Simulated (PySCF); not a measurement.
```xyz
21

O    -3.1617    0.4030    1.8831
C    -2.5195   -0.1394    0.7528
C    -1.0181    0.0493    0.7953
C    -0.4174    1.3411    0.2750
C    -0.2435    0.0730   -0.4672
C    -0.4065   -0.3910   -1.8631
C     0.8568   -0.6897   -1.0887
S     2.3769    0.1533   -1.5801
Si    3.5103   -0.0669    0.2222
H    -2.9245    1.3349    1.9530
H    -2.7694   -1.2038    0.7617
H    -2.9189    0.3040   -0.1711
H    -0.5529   -0.3959    1.6682
H    -1.0829    2.0842   -0.1429
H     0.4332    1.7634    0.7903
H    -1.0774   -1.2113   -2.0755
H    -0.3384    0.3417   -2.6539
H     1.0404   -1.7093   -0.7748
H     3.5451   -1.4889    0.5466
H     4.8069    0.4803   -0.1277
H     2.8527    0.6706    1.2961
```

Geometry: GFN2-xTB.

These are results of PBE0/pcSseg-1, SCF density, gas phase, non-relativistic (PySCF), not measurements.

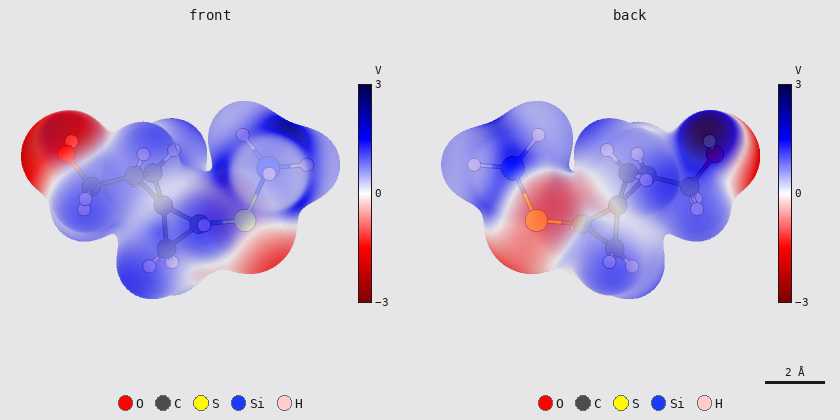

C6H12OSSi. The molecular electrostatic potential painted on the density surface at 0.004 e/bohr³, seen from the front and from behind; the colour scale runs from red (negative) to blue (positive).

**Which sites attract a positive test charge, and which a negative one?**

A positive charge is drawn to the negative regions and a negative charge to the positive ones. The most negative region (about −1.9 V, or −44 kcal/mol for a unit charge) lies over O1, the most positive (about +2.7 V, or +62 kcal/mol for a unit charge) over H10. O1 is a likely acceptor of a hydrogen bond.

The PBE0/pcSseg-1 NMR shielding run behind this (21 atoms in its input) needed 96 s of wall time on one thread of Arm Neoverse V1, with a peak memory of 1 GiB. The host was shared, so the time is rough.
